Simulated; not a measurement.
**DyTlO2: one candidate of a structure search**

The task: take a trial cell of DyTlO2 to zero force and stress.

Program: an electronic-structure code. Level of theory: DFT PBE, scalar-relativistic, plane waves, PAW; 4f electrons in the core of a trivalent norm-conserving potential. These are calculated values, not measurements.

## (1) The structure to begin with

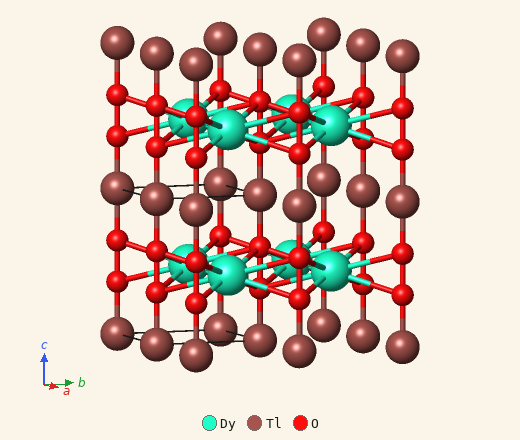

Start, viewed slightly off an axis; dysprosium teal, thallium brown, oxygen red. 2×2×2 cells are drawn. Atoms on the faces are drawn again on the opposite ones.

Coordinates:

```
CELL_PARAMETERS angstrom
3.87436 0.00000 0.00000
0.00000 3.87436 0.00000
0.00000 0.00000 5.12892
ATOMIC_POSITIONS crystal
Dy 0.50000 0.50000 0.50000
Tl 0.00000 0.00000 0.00000
O 0.00000 0.00000 0.64178
O 0.00000 0.00000 0.35822
```

Recipe of the guess: random cell by space group and Wyckoff sites (P4/mmm, No. 123). Its size is a rough estimate.

## (2) A first look at the guess

input.yaml reads:

```yaml
crystal:
  lattice:
    - [3.87436156, 0.0, 0.0]
    - [0.0, 3.87436156, 0.0]
    - [0.0, 0.0, 5.12891906]
  atoms:
    - { symbol: Dy, position: [0.5, 0.5, 0.5] }
    - { symbol: Tl, position: [0.0, 0.0, 0.0] }
    - { symbol: O, position: [0.0, 0.0, 0.64178069] }
    - { symbol: O, position: [0.0, 0.0, 0.35821931] }
basis:
  ecutwfc: 630
kpoints:
  mp_grid: { grid: [4, 4, 4] }
hamiltonian:
  xc: pbe
  pseudopotentials:
    kind: paw
    paw: { Dy: "pseudopotentials/pbe/nc/lanthanide_3plus/Dy.nc.paw" }
scf:
  occupations: { method: gaussian, width: 0.1 }
  lower_state_search: "off"
output:
  forces: true
  stress: true
  eigenvalues: true
```

Run with:

```
$ dft run input.yaml --threads 1 --pin off --max-ram 2560MiB --backend cpu --events-out ev --progress --plain --runs-dir out
```

The log of the run (excerpt; [...] marks lines left out):

```text
Warning: RAYON_NUM_THREADS=1 ignored (pool sized by the plan → 1); use --threads N
Dy: read from a norm-conserving record beside PAW files; such a site has no one-centre terms, and under a hybrid no exact exchange with its core (scaled_semilocal), whatever hamiltonian.pseudopotentials.frozen_core_exchange says
[...]
Pseudopotentials: kind: paw
Pseudopotential: Dy, nc, valence charge 11, recommended cutoff 625.861884 eV (normal), <dir>
Pseudopotential: Tl, paw, valence charge 13, recommended cutoff 420 eV (normal), Tl.paw
Pseudopotential: O, paw, valence charge 6, recommended cutoff 420 eV (normal), O.paw
Functional definition: PBE
[...]
Crystal: 4 atoms, lattice volume = 76.989 Å³
[...]
SCF converged after 9 iterations
Free energy (F): -13752.743635 eV
[...]
E sigma→0 (E₀):  -13752.737925 eV
Entropy (-TS):   -0.011421 eV (-2.855 meV/atom)
Fermi energy:    10.731038 eV
[...]
--- Forces (eV/Å), atoms counted from 1 ---
  atom   1  Dy     0.00000000    -0.00000000    -0.00000000
  atom   2  Tl     0.00000000     0.00000000     0.00000000
  atom   3  O     -0.00000000     0.00000000    -1.39262295
  atom   4  O      0.00000000     0.00000000     1.39262295
[...]
--- Stress (GPa, compression-positive) ---
      -10.154176      -0.000000      -0.000000
       -0.000000     -10.154176      -0.000000
       -0.000000      -0.000000      96.144741
  P = ⅓ Tr σ = 25.2788 GPa (252.788 kbar)
--- Band table (eV; the first three rows and the last of 18) ---
[... band rows left out ...]
[...]
```

Wall time 11 s (1 thread of Intel Xeon at 2.50GHz (Skylake/Cascade Lake), shared host); peak memory 0.38 GiB.

From the probe: pressure 25.3 GPa, largest force 1.39 eV/Å, gap on this mesh none (metal). A guess like this is first relaxed loosely on the coarse mesh.

[end of part 1 of 3]
